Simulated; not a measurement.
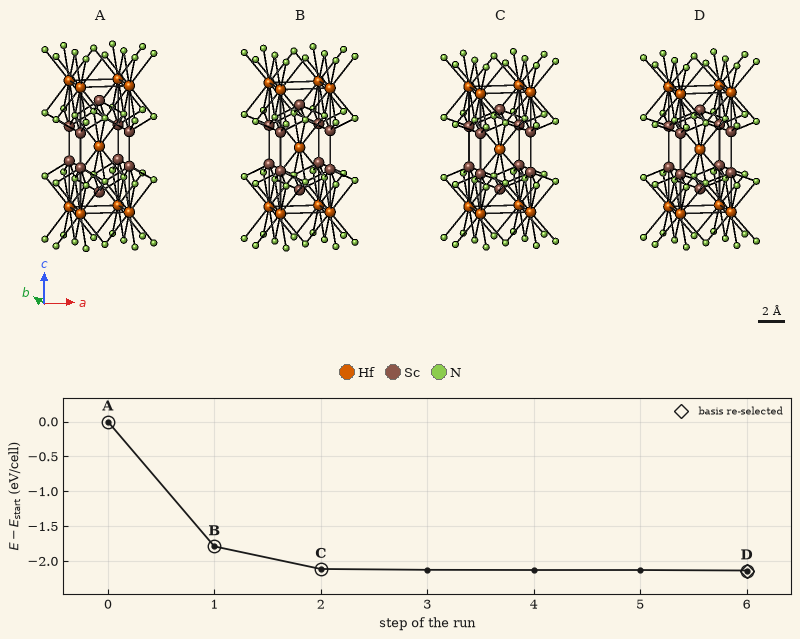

Frames of a relaxation of a crystal of HfSc2N2 (a generated structure, set up in I4/mmm) (coarse preliminary run), marked on the history of the run. The picture is a ball-and-stick view of the conventional cell (2 times the calculation's cell), seen slightly off an axis. Lengths and directions refer to the drawn axes.

The calculation used an electronic-structure code, DFT PBE, scalar-relativistic, plane waves, PAW. Settings: plane-wave cutoff 420 eV; k-point mesh 6 × 6 × 6; occupations gaussian; smearing width 0.1 eV; no spin polarisation; cell and atoms relaxed; force threshold 0.04 eV/Å; at most 70 steps.

Describe the path.

The largest moves relative to the cell, 0.32 Å, are those of Sc atoms. Hf and N stay in place. The volume changes by +1.7 %, with a = b 3.872 → 4.012 Å (+3.6 %), c 9.860 → 9.344 Å (−5.2 %). Near-neighbour distances that change, for instance: Hf–Sc 3.580 → 3.073 Å, Sc–Sc 2.701 → 3.198 Å, Sc–Sc 3.531 → 3.197 Å, Hf–Sc 3.053 → 3.256 Å. Among the angles between lasting bonds that change: N–Sc–N 120.2° → 139.7°, Sc–N–Sc 120.2° → 139.7°, N–Sc–N 75.6° → 83.2°. The space group stays I4/mmm (No. 139). The energy falls by 2.134 eV per cell of the calculation in 5 accepted moves (6 points after the start). Largest force component: 5.9 eV/Å at the start, 0.0072 eV/Å at the end. The pressure goes from −2.09 to 0.09 GPa. The SCF was repeated once at an unchanged geometry on a basis and grid sized afresh for the cell, which shifted the energy by 6.9 meV per cell of the calculation at most. The run took 36 s on 1 thread of Arm Neoverse V2, with other jobs on the host, peak memory 0.4 GiB. Energy changes below include the shifts from bases selected anew. From step 0 to 1: Sc atoms move most (0.19 Å), volume +1.4 %, energy −1.789 eV per cell of the calculation. From step 1 to 2: Sc atoms move most (0.11 Å), volume −1.5 %, energy −0.324 eV per cell of the calculation. From step 2 to 6: Sc atoms move most (0.03 Å), volume +1.8 %, energy −21.9 meV per cell of the calculation.
